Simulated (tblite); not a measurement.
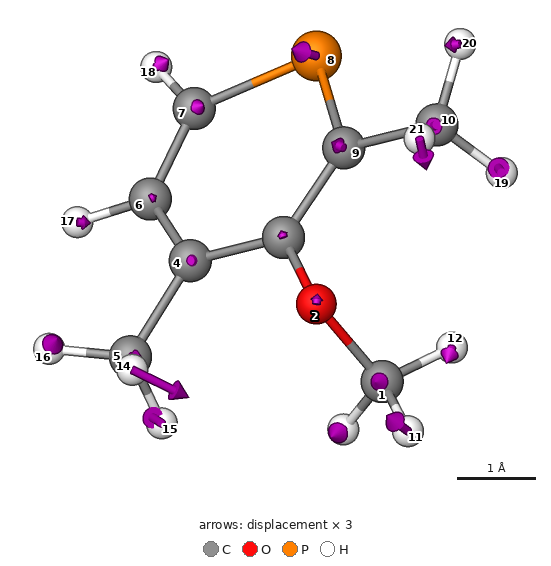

This is a relaxation of C8H11OP. The starting structure is drawn; purple arrows show the displacements, 3 times their true length. The two geometries are superimposed by the best rigid fit.

The picture is a ball-and-stick view, seen at a tilt.

Theory: tblite, GFN2-xTB geometry optimisation, gas phase. 

**Atoms of which element are displaced furthest, and by how much?**

Hydrogen: up to 0.29 Å, against 0.18 Å for phosphorus.

**What happened in the run?**

An H atom moves most after the best rigid fit: 0.29 Å. By element the largest moves are H 0.29 Å, P 0.18 Å, C 0.10 Å, O 0.05 Å. Some distances before and after: C–P 1.867 → 1.744 Å, C–P 1.822 → 1.730 Å, C–C 1.414 → 1.390 Å, C–O 1.432 → 1.409 Å. Bond angles that change, for instance: C–O–C 109.4° → 114.2°, H–C–H 106.6° → 109.6°, C–C–P 121.3° → 124.1°. The energy falls by 10.3 kcal/mol in 68 geometry steps.

Time and hardware: the GFN2-xTB geometry optimisation behind this (21 atoms in its input) took 0.47 s on one thread of Arm Neoverse V2, with a peak memory of 0.18 GiB. The host was shared, so the time is rough.
